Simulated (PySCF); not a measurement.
## Run report: I³⁺, atomic calculation

- system: I³⁺, configuration 1s2 2s2 2p6 3s2 3p6 3d10 4s2 4p6 4d10 5s2 5p2, multiplicity 3.
- method: unrestricted r2SCAN, x2c-TZVPPall, spin-free X2C-1e, Gaussian nucleus (PySCF)

Input:
```python
from pyscf import gto, scf, dft, mp, cc
import basis_set_exchange as bse
mol = gto.M(atom="I 0 0 0", charge=3, spin=2, symmetry="D2h",
            basis=gto.basis.parse(bse.get_basis("x2c-TZVPPall", elements=["I"], fmt="nwchem")),
            nucmod="G")
mf = dft.UKS(mol, xc="R2SCAN").sfx2c1e()
mf.irrep_nelec = {'Ag': (9, 9), 'B1g': (2, 2), 'B2g': (2, 2), 'B3g': (2, 2), 'B1u': (4, 3), 'B2u': (4, 3), 'B3u': (3, 3)}
mf.kernel()
```

The script is an equivalent of what the driver set up; the driver started from orbitals of its own, so the log can be shorter than this script's would be, and it computed the properties (radii, ⟨L²⟩, response) afterwards. It held the occupations shell by shell, which the script's counts by irreducible representation don't always enforce.

Hardware: 1 CPU thread, shared host.

Output (extracts):
```
damping factor = 0
level_shift factor = 0
DIIS = <class 'pyscf.scf.diis.CDIIS'>
diis_start_cycle = 1
diis_space = 10
diis_damp = 0
SCF conv_tol = 1e-09
SCF conv_tol_grad = None
number electrons alpha = 26  beta = 24
XC functionals = R2SCAN
    J. W. Furness, A. D. Kaplan, J. Ning, J. P. Perdew, and J. Sun.,  J. Phys. Chem. Lett. 11, 8208-8215 (2020)
    J. W. Furness, A. D. Kaplan, J. Ning, J. P. Perdew, and J. Sun.,  J. Phys. Chem. Lett. 11, 9248-9248 (2020)
    J. W. Furness, A. D. Kaplan, J. Ning, J. P. Perdew, and J. Sun.,  J. Phys. Chem. Lett. 11, 8208-8215 (2020)
    J. W. Furness, A. D. Kaplan, J. Ning, J. P. Perdew, and J. Sun.,  J. Phys. Chem. Lett. 11, 9248-9248 (2020)
cycle= 1 E= -7113.37503781728  delta_E= -0.00809  |g|= 0.0347  |ddm|= 0.243
cycle= 2 E= -7113.37511840065  delta_E= -8.06e-05  |g|= 0.0127  |ddm|= 0.0319
cycle= 3 E= -7113.37513590157  delta_E= -1.75e-05  |g|= 0.00335  |ddm|= 0.0105
cycle= 4 E= -7113.3751376299  delta_E= -1.73e-06  |g|= 0.000221  |ddm|= 0.00314
cycle= 5 E= -7113.37513765968  delta_E= -2.98e-08  |g|= 8.91e-06  |ddm|= 0.000593
cycle= 6 E= -7113.37513765974  delta_E= -5.09e-11  |g|= 1.18e-06  |ddm|= 1.77e-05
converged SCF energy = -7113.37513765974  <S^2> = 2.002503  2S+1 = 3.0016682
```

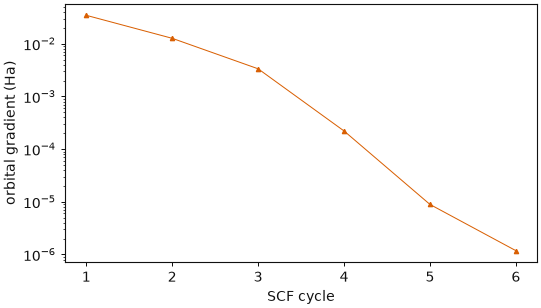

*Convergence: orbital gradient against the SCF cycle.*

The residual falls at every step. It goes from 0.035 to 1.2×10⁻⁶ in 6 steps.

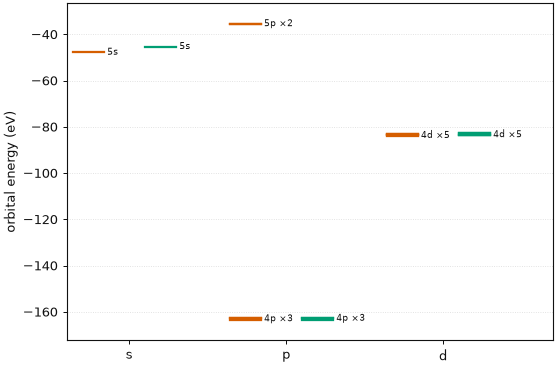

*Orbital energies of the mean field, from the top down to −163.4 eV, by angular momentum, α spin at the left of each column and β at the right; ×n counts the orbitals under one label.*

The highest filled orbital is 5p α at −35.4 eV, the lowest empty one p α at −34.9 eV.

Results in brief:

```
      quantity                    value
       outcome                converged
  total energy       −7113.3751 hartree
          ⟨S²⟩                    2.003
          ⟨L²⟩                     2.01
SCF iterations                        6
      CPU time  1.2 s (integrals apart)
```
